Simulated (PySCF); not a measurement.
**Atomic calculation for Ar**

- system: Ar, configuration 1s2 2s2 2p6 3s2 3p6, multiplicity 1.
- method: unrestricted revPBE, dyall-acv3z, non-relativistic, point nucleus (PySCF)

## Results in brief

- outcome: converged
- total energy: −527.457193 hartree
- kinetic energy: 526.843639 hartree
- SCF iterations: 6
- hardware: 1 CPU thread, shared host
- CPU time: 1.1 s (integrals apart)

## The input
```python
from pyscf import gto, scf, dft, mp, cc
import basis_set_exchange as bse
mol = gto.M(atom="Ar 0 0 0", charge=0, spin=0, symmetry="D2h",
            basis=gto.basis.parse(bse.get_basis("dyall-acv3z", elements=["Ar"], fmt="nwchem")))
mf = dft.UKS(mol, xc="PBE_R,PBE")
mf.irrep_nelec = {'Ag': (3, 3), 'B1u': (2, 2), 'B2u': (2, 2), 'B3u': (2, 2)}
mf.kernel()
```

The script is an equivalent of what the driver set up; the driver started from orbitals of its own, so the log can be shorter than this script's would be, and it computed the properties (radii, ⟨L²⟩, response) afterwards. It held the occupations shell by shell, which the script's counts by irreducible representation don't always enforce.

## Log (extracts)
```
damping factor = 0
level_shift factor = 0
DIIS = <class 'pyscf.scf.diis.CDIIS'>
diis_start_cycle = 1
diis_space = 10
diis_damp = 0
SCF conv_tol = 1e-09
SCF conv_tol_grad = None
number electrons alpha = 9  beta = 9
XC functionals = PBE_R,PBE
    Y. Zhang and W. Yang.,  Phys. Rev. Lett. 80, 890 (1998)
    J. P. Perdew, K. Burke, and M. Ernzerhof.,  Phys. Rev. Lett. 77, 3865 (1996)
    J. P. Perdew, K. Burke, and M. Ernzerhof.,  Phys. Rev. Lett. 78, 1396 (1997)
cycle= 1 E= -527.457105401783  delta_E= -0.00933  |g|= 0.0165  |ddm|= 0.108
cycle= 2 E= -527.45711904072  delta_E= -1.36e-05  |g|= 0.014  |ddm|= 0.0192
cycle= 3 E= -527.457192307677  delta_E= -7.33e-05  |g|= 0.00246  |ddm|= 0.00961
cycle= 4 E= -527.457192935986  delta_E= -6.28e-07  |g|= 0.00021  |ddm|= 0.000518
cycle= 5 E= -527.457192956076  delta_E= -2.01e-08  |g|= 2.68e-06  |ddm|= 0.000155
cycle= 6 E= -527.457192956078  delta_E= -2.39e-12  |g|= 8.18e-08  |ddm|= 1.89e-06
converged SCF energy = -527.457192956078  <S^2> = -1.2434498e-14  2S+1 = 1
```

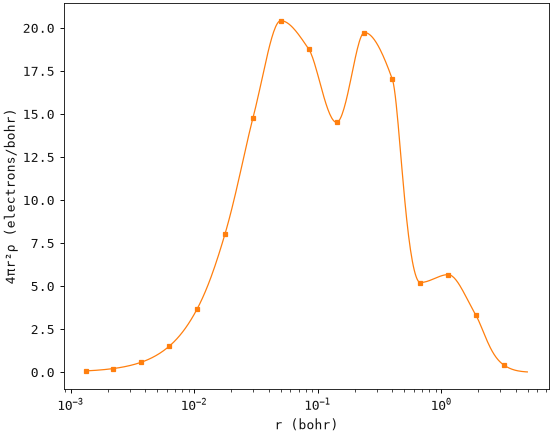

Spherically averaged radial density 4πr²ρ of the mean field; markers are the stored points, which are sparse, and the line is a monotone interpolation between them. The largest stored value is 20.4 electrons/bohr at r = 0.050 bohr. Root-mean-square radii of the shells: 1s 0.0999, 2p 0.421, 2s 0.453, 3s 1.52, 3p 1.83 bohr.
